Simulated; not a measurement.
# Simulated STM of Fe(110)-(rectangular two-atom cell)-Na surface alloy, part 4 of 4

Wanted: filled- and empty-state images of Fe(110)-(rectangular two-atom cell)-Na surface alloy.

Plane-wave DFT, LDA, built-in PAW (the session's first sound run).

So far, work function, upper face (eV): step 2 (relaxing the slab, LDA) 2.99; step 3 (images and spectra, LDA) 3.00; step 4 (another functional: hamiltonian.xc = "rpbe") 2.80; step 5 (another functional: hamiltonian.xc = "r2scan") 2.98.

## Step 7: A changed input

This step: plane-wave DFT, LDA, built-in PAW; Tersoff-Hamann images, but for the change named below.

Another changed input: it repeats the earlier run that gave the images with hamiltonian.dispersion to d3bjatm, scf.eigensolver.kind to davidson and basis.precision to f64; its output block differs too.

Input file input.yaml:

```yaml
crystal:
  lattice:
    - [4.058792924, 0.0, 0.0]
    - [0.0, 2.87, 0.0]
    - [0.0, 0.0, 23.932189386]
  atoms:
    - { symbol: Fe, position: [0.0, 0.0, 0.3551701795], spin: 2.5 }
    - { symbol: Fe, position: [0.5, 0.5, 0.3551701795], spin: 2.5 }
    - { symbol: Fe, position: [0.0, 0.5, 0.4399679566], spin: 2.5 }
    - { symbol: Fe, position: [0.5, 0.0, 0.4399679566], spin: 2.5 }
    - { symbol: Fe, position: [0.0, 0.0, 0.5150693016], spin: 2.5 }
    - { symbol: Fe, position: [0.5, 0.5, 0.5250684876], spin: 2.5 }
    - { symbol: Fe, position: [0.0, 0.5, 0.584891824], spin: 2.5 }
    - { symbol: Na, position: [0.5, 0.0, 0.6473336568] }
magnetization:
  spin_polarized: true
kpoints:
  mp_grid: { grid: [16, 20, 1] }
hamiltonian:
  xc: lda
  dispersion: d3bjatm
scf:
  occupations: { method: fermi_dirac, width: 0.05 }
  convergence: { dr2_threshold: 1.0e-09 }
  n_extra_bands: 18
  eigensolver: { kind: davidson }
efield:
  axis: 3
  dipole_correction: true
  ramp_position: 0.97
  ramp_width: 0.06
output:
  band_densities: [{ e_range: [-0.4, 0] }, { e_range: [0, 0.4] }]
  write_potential: true
  write_density: true
  volumetric_format: npy
basis:
  precision: f64
```

Run with:

```
$ dft run input.yaml --threads 4 --pin off --max-ram 12288MiB --backend cpu --events-out ev --progress --plain --runs-dir out
```

Numbers of over 12 decimals in the logs are rounded to 6 here.

Output:

```text
[...]
Warning: the engine holds no damping parameters fitted to this dispersion correction and functional, so the run takes those fitted to pbe (hamiltonian.dispersion, under Limitations)
[...]
Crystal: 8 atoms, lattice volume = 278.780 Å³
Basis set: ecut = 420 eV, 5463 PW (Γ)
Bands: 79, of which v1, the nominal top of the filled ones, is band 61 counted from 1 (60 counted from 0)
Symmetry: 4 space group operations
k-points: 99 of 320
[...]
Starting moments: Σ|m| = 17.5 μB on 7 of 8 sites
[...]
SCF iter  20: F=-32403.057080 eV  HF=-32403.057080 eV  |F-HF|=9.09e-11  |Δ(HF+E_count)|=  5.09e-11  Δρ=5.34e-8 (↑5.34e-8 ↓4.28e-8)  dr2=5.16e-11  dr2_m=4.62e-13  M=16.752 μB ∫|m|=17.149 μB  ethr=2.83e-12 (applied; sched 1.00e-12)  p=0.133 e·Å  D=8.65e-2 V/Å  ΔV_dip=-2.07 eV  dr2_dipole=4.88e-12  V_vac-E_F(+/−)=3.00/5.07 eV  ⟨swp⟩=2.0  Hψ=27943  notcnv=0
SCF 1 converged in 20 iterations: F = -32403.057080 eV  dr2 = 5.16e-11
[...]
the search or the solves at the SCF's close seem to have found levels that the self-consistency loop had missed (the run counts 2). By its estimate they hold under 1e-12 electrons; where the run keeps them, the occupations were computed again with them
[...]
SCF converged after 20 iterations
[...]
Magnetization: 16.7522 μB (68.8761 up, 52.1239 down)
Absolute magnetization: 17.1501 μB (∫|ρ↑−ρ↓|, with the PAW one-centre terms)
[...]
Per-site moments (μB) at R_I (Å): [(2.604545, 1.025266), (2.595268, 1.025266), (2.199007, 0.948719), (2.368024, 1.025266), (1.797249, 0.908576), (2.553806, 1.024481), (2.255549, 0.908576), (-0.000509519, 1.183875)]
Free energy (F): -32403.057080 eV
[...]
Internal energy: -32402.987708 eV  (E = F + TS)
E sigma→0 (E₀):  -32403.022394 eV
Entropy (-TS):   -0.069372 eV (-8.672 meV/atom)
Fermi energy:    3.030977 eV
Dipole field:    D = 0.086487 V/Å  (p = 0.133245 e·Å, saw-weighted, corrected)
Work function:   Φ+ = 2.9962 eV   Φ− = 5.0661 eV
[...]
--- Band table (eV; the first three rows and the last of 198) ---
  k-point 0 ↑: bands = [... 57 lower, 1.8545, 1.9834, 1.9890, 2.0133, 2.0182, 2.1106, 2.2735, 2.5503, ... 14 higher]
  k-point 1 ↑: bands = [... 57 lower, 1.8641, 1.9572, 1.9863, 1.9993, 2.0201, 2.1116, 2.3063, 2.4660, ... 14 higher]
  k-point 2 ↑: bands = [... 57 lower, 1.8930, 1.9561, 1.9567, 1.9725, 2.0258, 2.1145, 2.3648, 2.3891, ... 14 higher]
  k-point 98 ↓: bands = [... 57 lower, 4.3955, 4.4557, 4.4960, 4.5962, 4.7067, 4.8373, 4.8820, 4.9380, ... 14 higher]
--- Band densities, each state counted as filled ---
  window                                       electrons  max residual (eV)  cut levels
  e_range: [-0.4, 0]                 2.184375 + 2.368750             5.1e-6           0
  e_range: [0, 0.4]                  0.934375 + 1.881250             6.1e-6           0
```

It took 9.3 min on 4 threads of Arm Neoverse V1, shared host; peak memory 3.4 GiB.

Numbers from this step:

* energy at zero smearing: -32403.0224 eV
* total moment: 16.75 μB
* site moments: 2.605, 2.595, 2.199, 2.368, 1.797, 2.554, 2.256, -5.10e-4 μB
* work function, upper face: 2.996 eV
* work function, lower face: 5.066 eV
* dipole along the normal: 0.1332 e·Å
* decay constant at -0.4 V: 0.9069 Å⁻¹
* decay constant at +0.4 V: 0.8786 Å⁻¹
* step between the vacuum levels: -2.070 eV

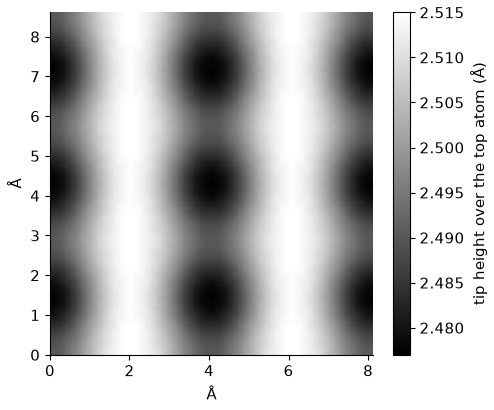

Tip height over the top atom over a1 and a2. Constant current at the density 8.594e-04 e/Å^3, sample bias -0.4 V. The cell is repeated, with its origin at the lower left corner.

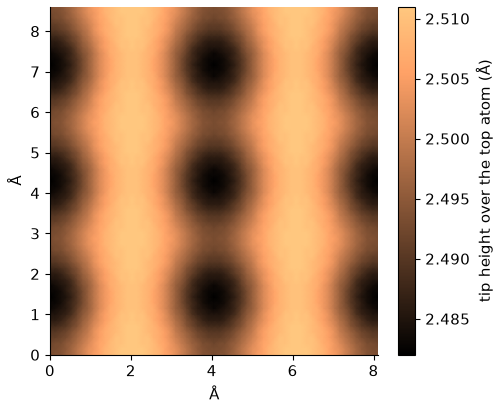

Tip height over the top atom over a1 and a2. Constant current at the density 8.229e-04 e/Å^3, sample bias -0.4 V, tip polarisation 0.4 along the up spin. The cell is repeated, with its origin at the lower left corner.

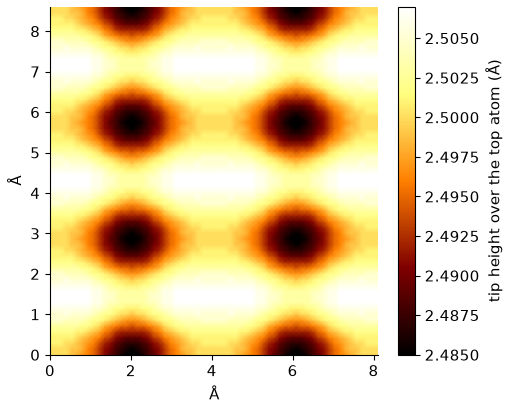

Tip height over the top atom over a1 and a2. Constant current at the density 6.526e-04 e/Å^3, sample bias +0.4 V. The cell is repeated, with its origin at the lower left corner.

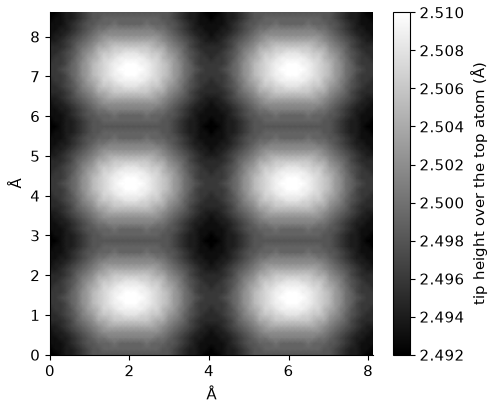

Tip height over the top atom over a1 and a2. Constant current at the density 6.506e-04 e/Å^3, sample bias +0.4 V, tip polarisation 0.4 along the up spin. The cell is repeated, with its origin at the lower left corner.

| quantity | this run | earlier run | difference |
| --- | --- | --- | --- |
| work function, upper face (eV) | 2.996 | 2.996 | -2.9e-5 |
| work function, lower face (eV) | 5.066 | 5.066 | 3.8e-5 |
| dipole along the normal (e·Å) | 0.1332 | 0.1332 | 4.3e-6 |
| total moment (μB) | 16.75 | 16.75 | -1.2e-6 |
| decay constant at -0.4 V (Å⁻¹) | 0.9069 | 0.9069 | 3.4e-7 |
| corrugation at -0.4 V, setpoint from 2.5 Å (Å) | 0.03779 | 0.03779 | -3.3e-7 |
| corrugation at -0.4 V, setpoint from 2.5 Å, polarised tip (Å) | 0.02877 | 0.02877 | -2.7e-7 |
| decay constant at +0.4 V (Å⁻¹) | 0.8786 | 0.8786 | 2.5e-7 |
| corrugation at +0.4 V, setpoint from 2.5 Å (Å) | 0.02211 | 0.02211 | 6.5e-8 |

Nothing in the table moves by 0.01 in its unit (for the dipole 0.5 % and 5e-5 e·Å). The run took 20 SCF cycles against 19.

## Step 8: What came out

```yaml
work_function: 3.00 eV
filled_states_sample_bias_minus_0p05_v_setpoint_the_mean_density_at_2p5_a: corrugation 0.025 Å, highest 1.4 Å off the nearest upper atom (Fe)
filled_states_sample_bias_minus_0p05_v_setpoint_the_mean_density_at_4_a: corrugation 0.017 Å, highest 1.4 Å off the nearest upper atom (Fe)
filled_states_sample_bias_minus_0p4_v_setpoint_the_mean_density_at_2p5_a: corrugation 0.038 Å, highest over Na
filled_states_sample_bias_minus_0p4_v_setpoint_the_mean_density_at_4_a: corrugation 0.011 Å, highest over Na
filled_states_sample_bias_minus_1p2_v_setpoint_the_mean_density_at_2p5_a: corrugation 0.046 Å, highest 1.4 Å off the nearest upper atom (Na)
filled_states_sample_bias_minus_1p2_v_setpoint_the_mean_density_at_4_a: corrugation 0.015 Å, highest over Na
empty_states_sample_bias_plus_0p05_v_setpoint_the_mean_density_at_2p5_a: corrugation 0.14 Å, highest over Na
empty_states_sample_bias_plus_0p05_v_setpoint_the_mean_density_at_4_a: corrugation 0.043 Å, highest over Na
empty_states_sample_bias_plus_0p4_v_setpoint_the_mean_density_at_2p5_a: corrugation 0.022 Å, highest over Fe
empty_states_sample_bias_plus_0p4_v_setpoint_the_mean_density_at_4_a: corrugation 0.022 Å, highest over Fe
empty_states_sample_bias_plus_1p2_v_setpoint_the_mean_density_at_2p5_a: corrugation 0.12 Å, highest 1.4 Å off the nearest upper atom (Na)
empty_states_sample_bias_plus_1p2_v_setpoint_the_mean_density_at_4_a: corrugation 0.037 Å, highest 1.4 Å off the nearest upper atom (Na)
```

What this shows: The bright spots lie over a site between the upper atoms or, by bias and height, over Na in the filled states and over Na or, by bias and height, over Fe or, by bias and height, over a site between the upper atoms in the empty states, with corrugations from 0.011 to 0.14 Å. Between 3 and 5 Å the density falls as exp(−2κz) with κ from 0.73 to 0.92 Å⁻¹, so the current drops by a factor of 4.3 to 6.3 per ångström. A spin-polarised tip changes the corrugation; over all biases run the largest change is from 0.025 to 0.059 Å. Windows of 0.1 eV or less hold few states of the mesh, so their images are sensitive to sampling. The Tersoff-Hamann model takes an s-wave tip and leaves out forces between tip and sample. Images nearer than 3 Å are at the edge of what it can describe. The in-plane cell was held at the value typed in, not relaxed. The magnetic order is the one reached from the typed start; other orders were not compared.

[Logs are printed without paths, hosts, clocks, repeated set-up lines and the standing remarks that a program may print on its own settings, such as how far it seeks lower states.]

[Hosts, paths, dates, database ids (printed as entryN), source tags and the programs' standing remarks are cut or masked in the printed files.]
